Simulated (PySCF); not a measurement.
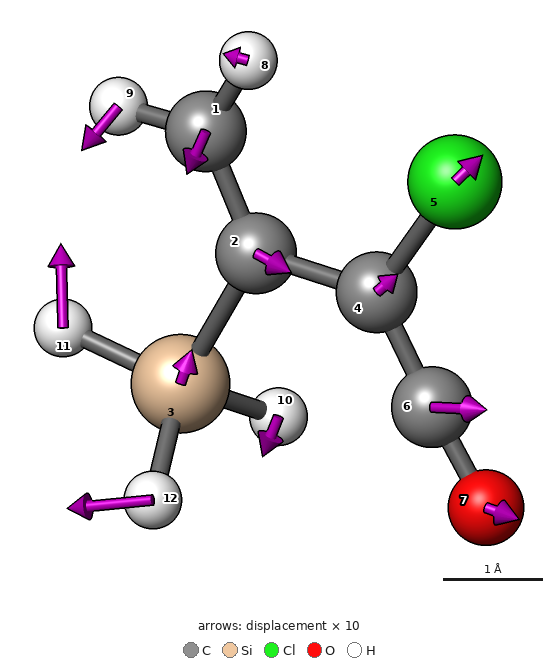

A relaxation of C4H5ClOSi. The starting structure is drawn; purple arrows show the displacements, 10 times their true length. The two geometries are superimposed by the best rigid fit.

The picture is a ball-and-stick view, seen at a tilt.

The start comes from GFN2-xTB. Its atoms were then displaced at random by about 0.01 Å.

These are results of PBE0-D3(BJ)/def2-SVP geometry optimisation, gas phase (PySCF 2.14.0, density-fitted response routines), not measurements. 

Q: Which element moves most?

A: Hydrogen: up to 0.095 Å, against 0.068 Å for carbon.

Q: Describe the change and its energy.

A: The largest move after the best rigid fit is that of H12, 0.095 Å. Largest moves by element: H 0.095 Å, C 0.068 Å, Cl 0.040 Å, O 0.040 Å, Si 0.039 Å. Near-neighbour distances that change, for instance: C1–H8 1.052 → 1.095 Å, Si3–H11 1.449 → 1.490 Å, Si3–H12 1.460 → 1.495 Å, C4–C6 1.300 → 1.333 Å. Among the angles between lasting bonds that change: C1–C2–Si3 123.7° → 119.0°, C2–C1–H9 117.8° → 121.0°, C4–C6–O7 176.4° → 179.6°. The energy falls by 3.47 kcal/mol in 5 geometry steps. Cost: 43 s on 1 thread of Arm Neoverse V2 (shared host).
